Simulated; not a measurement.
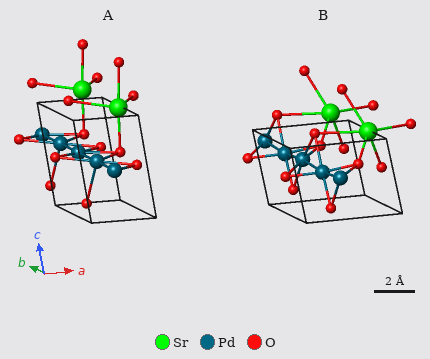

Two geometries of solid SrPd2O3 (built on the CeAl2Cu3-65 type type), drawn at one scale. One is the start of a relaxation, the other its converged end. The picture is a ball-and-stick view of the cell of the calculation, reduced to other axes, repeated 1 × 2 × 1 with one cell outlined, seen slightly off an axis. Lengths and directions refer to the drawn axes.

Theory: DFT, PBEsol, plane waves, PAW. Set-up: plane-wave cutoff 420 eV; k-point mesh 4 × 4 × 6; occupations fermi dirac; smearing width 0.05 eV; no spin polarisation; cell and atoms relaxed; force threshold 0.01 eV/Å; at most 120 steps.

Question: Which of the two is the end point?

Answer: Structure B is the relaxed one. Case: shaken. The energy falls by 634 meV per atom in 35 accepted moves (41 points after the start). Largest force component: 1.7 eV/Å at the start, 0.0012 eV/Å at the end. The pressure goes from 0.40 to 0.00 GPa. The line search rejected the trial steps at points 11, 15 of the run, counted from 0. At 4 points the geometry stayed and the basis and grid were re-selected for the new cell (energy shift of 45.2 meV per atom at most each time). The largest move relative to the cell is that of an O atom, 2.06 Å along −b. Largest moves by element: O 2.06 Å, Pd 0.62 Å, Sr 0.27 Å. The drawn cell changes as follows: a 3.540 → 5.230 Å (+47.7 %), b 4.993 → 5.154 Å (+3.2 %), c 5.437 → 4.243 Å (−21.9 %), α 62.8° → 52.6°, β 89.7° → 87.1°, γ 89.5° → 90.0°; the volume changes by +6.1 %. Near-neighbour distances that change, for instance: O–Pd 4.429 → 2.132 Å, O–Pd 4.392 → 2.132 Å, O–Pd 2.149 → 4.021 Å, O–Pd 2.198 → 3.965 Å. New near contacts form, among them: O–Pd (4.39 → 2.13 Å), O–Sr (3.47 → 2.45 Å), O–Sr (3.55 → 2.45 Å). Among the angles between lasting bonds that change: O–Sr–O 71.4° → 148.3°, Sr–O–Sr 71.4° → 148.3°, O–Sr–O 175.9° → 139.2°. The space group (tolerance 0.01 Å) goes from P1 (No. 1) to C2 (No. 5).

The PBEsol relaxation behind this (6 atoms in its input) took 6 min (wall time) on 2 threads of Arm Neoverse V2, with a peak memory of 0.41 GiB. Launch command: `dft run input.yaml --threads 2 --pin off --max-ram 2211MiB --backend cpu --events-out ev --progress --plain --runs-dir out`. The host was shared, so the time is rough. The program was a development build.
